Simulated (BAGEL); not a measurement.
# CH7FSi2 (SMILES F[SiH2]C[SiH3]) at B3LYP/6-31G(d) (density fitting with cc-pvqz-jkfit, spherical functions)

What is the energy change on altering one bond length of CH7FSi2 at B3LYP/6-31G* (density fitting with cc-pvqz-jkfit, spherical functions)? 

The calculation is run with BAGEL 1.2.2.

### Step 1. Starting point

CH7FSi2 has 11 atoms, charge 0, and is taken as a singlet. As SMILES, `F[SiH2]C[SiH3]`. Geometry: relaxed at PBE0-D4/def2-TZVP. This is one conformer, not always the lowest.

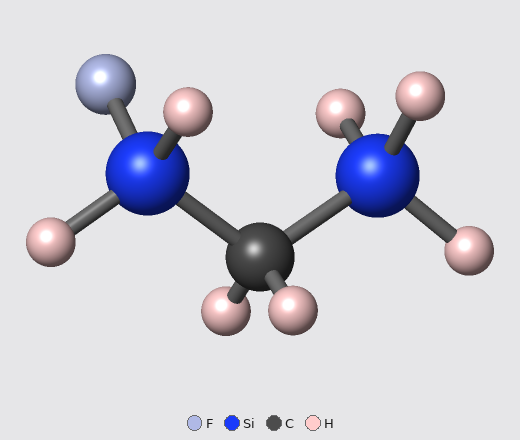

The structure, seen from a chosen angle (fluorine light blue, silicon blue, carbon dark grey, hydrogen pink).

### Step 2. The energy at B3LYP/6-31G(d) (density fitting with cc-pvqz-jkfit, spherical functions)

File input.json:

```json
{ "bagel" : [

{
  "title" : "molecule",
  "basis" : "6-31gs.json",
  "df_basis" : "cc-pvqz-jkfit",
  "angstrom" : true,
  "geometry" : [
    { "atom" : "F", "xyz" : [      -1.629100,       1.667400,       0.202000 ] },
    { "atom" : "Si", "xyz" : [      -0.069200,       1.498400,       0.534400 ] },
    { "atom" : "C", "xyz" : [       0.349200,      -0.305900,       0.605500 ] },
    { "atom" : "Si", "xyz" : [      -0.157200,      -1.306900,      -0.899700 ] },
    { "atom" : "H", "xyz" : [       0.694000,       2.172900,      -0.545000 ] },
    { "atom" : "H", "xyz" : [       0.175700,       2.177500,       1.831400 ] },
    { "atom" : "H", "xyz" : [       1.437100,      -0.385200,       0.722600 ] },
    { "atom" : "H", "xyz" : [      -0.101300,      -0.751100,       1.498900 ] },
    { "atom" : "H", "xyz" : [      -1.636400,      -1.388400,      -0.995700 ] },
    { "atom" : "H", "xyz" : [       0.369900,      -0.665700,      -2.134100 ] },
    { "atom" : "H", "xyz" : [       0.392600,      -2.686000,      -0.812200 ] }
  ]
},

{
  "title" : "ks",
  "xc_func" : "b3lyp",
  "charge" : 0
},

{
  "title" : "print",
  "file" : "orbitals.molden",
  "orbitals" : true
}

]}
```

The basis set 6-31G* is read from a file made from the Basis Set Exchange's data (not shown).

Command:

```bash
$ BAGEL_NUM_THREADS=1 BAGEL input.json > input.out
```

What it wrote:

```text
* using 1 threads per process

  ===============================================================
  ===============================================================

  *** Geometry ***

  { "atom" : "F", "xyz" : [     -3.078553,      3.150929,      0.381725 ] },
  { "atom" : "Si", "xyz" : [     -0.130769,      2.831566,      1.009870 ] },
  { "atom" : "C", "xyz" : [      0.659892,     -0.578067,      1.144229 ] },
  { "atom" : "Si", "xyz" : [     -0.297065,     -2.469683,     -1.700187 ] },
  { "atom" : "H", "xyz" : [      1.311470,      4.106186,     -1.029901 ] },
  { "atom" : "H", "xyz" : [      0.332025,      4.114879,      3.460844 ] },
  { "atom" : "H", "xyz" : [      2.715725,     -0.727923,      1.365516 ] },
  { "atom" : "H", "xyz" : [     -0.191429,     -1.419373,      2.832510 ] },
  { "atom" : "H", "xyz" : [     -3.092348,     -2.623696,     -1.881600 ] },
  { "atom" : "H", "xyz" : [      0.699010,     -1.257991,     -4.032865 ] },
  { "atom" : "H", "xyz" : [      0.741906,     -5.075804,     -1.534836 ] },

  Number of auxiliary basis functions:      865

  Since a DF basis is specified, we compute 2- and 3-index integrals:
    o Being stored without compression. Storage requirement is 0.042 GB

  Number of basis functions:       78
  Number of electrons      :       50

    * METHOD: MOLECULE                             0.65

  *** Kohn-Sham DFT ***

    * Removing 20403 points whose weight is below 1.00e-10
    * Grid points: 143563

  === Nuclear Repulsion ===
   223.3244812765

       - DIIS with orbital gradients will be used.

  === KS iteration (b3lyp / 6-31gs.json) ===
      0       -688.36523905          0.13637297           0.47
      1       -665.44715532          0.12256886           0.45
      2       -569.89236166          0.22683973           0.45
      3       -701.09108462          0.11858174           0.46
      4       -713.31021976          0.08204813           0.45
      5       -720.39267332          0.03967833           0.45
      6       -720.93056410          0.01995871           0.46
      7       -721.19385027          0.00384513           0.46
      8       -721.20074771          0.00158471           0.45
      9       -721.20221451          0.00041394           0.45
     10       -721.20228462          0.00017031           0.46
     11       -721.20229620          0.00005437           0.46
     12       -721.20229758          0.00001232           0.45
     13       -721.20229766          0.00000220           0.46
     14       -721.20229767          0.00000078           0.46
     15       -721.20229767          0.00000010           0.46
     16       -721.20229767          0.00000004           0.46
     17       -721.20229767          0.00000001           0.46
     18       -721.20229767          0.00000001           0.46
    * SCF iteration converged.

    * Permanent dipole moment:
           (   -0.589780,     0.238339,    -0.338080) a.u.

    * METHOD: KS                                   9.33

    * METHOD: PRINT                                0.01

  ===============================================================
```

Wall time 10 s (1 thread of Intel Xeon 6975P-C (Granite Rapids), shared host); peak memory 0.57 GiB.

### Step 3. The distorted shape, same level

File dft.json:

```json
{ "bagel" : [

{
  "title" : "molecule",
  "basis" : "6-31gs.json",
  "df_basis" : "cc-pvqz-jkfit",
  "angstrom" : true,
  "geometry" : [
    { "atom" : "F", "xyz" : [      -2.131182,       3.832571,       0.116680 ] },
    { "atom" : "Si", "xyz" : [      -0.571282,       3.663571,       0.449080 ] },
    { "atom" : "C", "xyz" : [       0.349200,      -0.305900,       0.605500 ] },
    { "atom" : "Si", "xyz" : [      -0.157200,      -1.306900,      -0.899700 ] },
    { "atom" : "H", "xyz" : [       0.191918,       4.338071,      -0.630320 ] },
    { "atom" : "H", "xyz" : [      -0.326382,       4.342671,       1.746080 ] },
    { "atom" : "H", "xyz" : [       1.437100,      -0.385200,       0.722600 ] },
    { "atom" : "H", "xyz" : [      -0.101300,      -0.751100,       1.498900 ] },
    { "atom" : "H", "xyz" : [      -1.636400,      -1.388400,      -0.995700 ] },
    { "atom" : "H", "xyz" : [       0.369900,      -0.665700,      -2.134100 ] },
    { "atom" : "H", "xyz" : [       0.392600,      -2.686000,      -0.812200 ] }
  ]
},

{
  "title" : "ks",
  "xc_func" : "b3lyp",
  "charge" : 0
},

{
  "title" : "print",
  "file" : "orbitals.molden",
  "orbitals" : true
}

]}
```

The basis set 6-31G* is read from a file made from the Basis Set Exchange's data (not shown).

Command:

```bash
$ BAGEL_NUM_THREADS=1 BAGEL dft.json > dft.out
```

What it wrote:

```text
* using 1 threads per process

  ===============================================================
  ===============================================================

  *** Geometry ***

  { "atom" : "F", "xyz" : [     -4.027350,      7.242510,      0.220493 ] },
  { "atom" : "Si", "xyz" : [     -1.079567,      6.923146,      0.848638 ] },
  { "atom" : "C", "xyz" : [      0.659892,     -0.578067,      1.144229 ] },
  { "atom" : "Si", "xyz" : [     -0.297065,     -2.469683,     -1.700187 ] },
  { "atom" : "H", "xyz" : [      0.362672,      8.197766,     -1.191132 ] },
  { "atom" : "H", "xyz" : [     -0.616773,      8.206459,      3.299613 ] },
  { "atom" : "H", "xyz" : [      2.715725,     -0.727923,      1.365516 ] },
  { "atom" : "H", "xyz" : [     -0.191429,     -1.419373,      2.832510 ] },
  { "atom" : "H", "xyz" : [     -3.092348,     -2.623696,     -1.881600 ] },
  { "atom" : "H", "xyz" : [      0.699010,     -1.257991,     -4.032865 ] },
  { "atom" : "H", "xyz" : [      0.741906,     -5.075804,     -1.534836 ] },

  Number of auxiliary basis functions:      865

  Since a DF basis is specified, we compute 2- and 3-index integrals:
    o Being stored without compression. Storage requirement is 0.042 GB

  Number of basis functions:       78
  Number of electrons      :       50

    * METHOD: MOLECULE                             0.63

  *** Kohn-Sham DFT ***

    * Removing 17453 points whose weight is below 1.00e-10
    * Grid points: 146513

  === Nuclear Repulsion ===
   176.3395190879

       - DIIS with orbital gradients will be used.

  === KS iteration (b3lyp / 6-31gs.json) ===
      0       -695.17121870          0.11911376           0.48
      1       -675.61695853          0.09701173           0.45
      2       -607.28941732          0.17913290           0.46
      3       -666.21941127          0.09837631           0.49
      4       -674.92443539          0.11653054           0.45
      5       -716.79291501          0.05604223           0.45
      6       -706.75026179          0.06574311           0.45
      7       -693.74883484          0.08903573           0.46
      8       -720.45499000          0.02504149           0.45
      9       -717.04811665          0.04898617           0.47
     10       -720.85834416          0.01428763           0.45
     11       -720.71970057          0.01412508           0.45
     12       -720.70489265          0.01801008           0.45
     13       -720.88937651          0.01014118           0.44
     14       -720.98883482          0.00601681           0.45
     15       -720.96759352          0.00783656           0.46
     16       -721.00429113          0.00459676           0.46
     17       -721.01981645          0.00081390           0.47
     18       -721.01858243          0.00150491           0.46
     19       -721.01997336          0.00062748           0.48
     20       -721.02023889          0.00024788           0.46
     21       -721.02028105          0.00004903           0.47
     22       -721.02028304          0.00000689           0.47
     23       -721.02028309          0.00000119           0.47
     24       -721.02028309          0.00000039           0.46
     25       -721.02028309          0.00000029           0.45
     26       -721.02028309          0.00000003           0.49
     27       -721.02028309          0.00000001           0.47
    * SCF iteration converged.

    * Permanent dipole moment:
           (   -0.530263,    -0.273778,    -0.343260) a.u.

    * METHOD: KS                                  13.56

    * METHOD: PRINT                                0.01

  ===============================================================
```

Wall time 14 s (1 thread of Intel Xeon 6975P-C (Granite Rapids), shared host); peak memory 0.58 GiB.

### Step 4. Results

Level: B3LYP/6-31G* (density fitting with cc-pvqz-jkfit, spherical functions).

| quantity | value |
| --- | --- |
| first shape: total energy | -721.20230 Eh |
| first shape: dipole moment | 1.83 D |
| first shape: HOMO energy | -8.52 eV |
| first shape: LUMO energy | 0.48 eV |
| first shape: HOMO–LUMO gap | 9.00 eV |
| distorted shape: total energy | -721.02028 Eh |
| distorted shape: dipole moment | 1.75 D |
| distorted shape: HOMO energy | -5.70 eV |
| distorted shape: LUMO energy | -3.99 eV |
| distorted shape: HOMO–LUMO gap | 1.70 eV |
| energy change with the Si2–C3 bond stretched from 1.854 to 4.078 Å | 4.953 eV |

In words: One bond (distorted shape) is far stretched, which a spin-restricted single reference describes badly; a broken-symmetry solution may lie lower. With the Si2–C3 bond stretched from 1.854 to 4.078 Å the energy rises by 4.95 eV (478 kJ/mol). The first shape isn't relaxed at this level, so the change isn't measured from a minimum. A restricted reference can't describe the breaking bond well at this length.
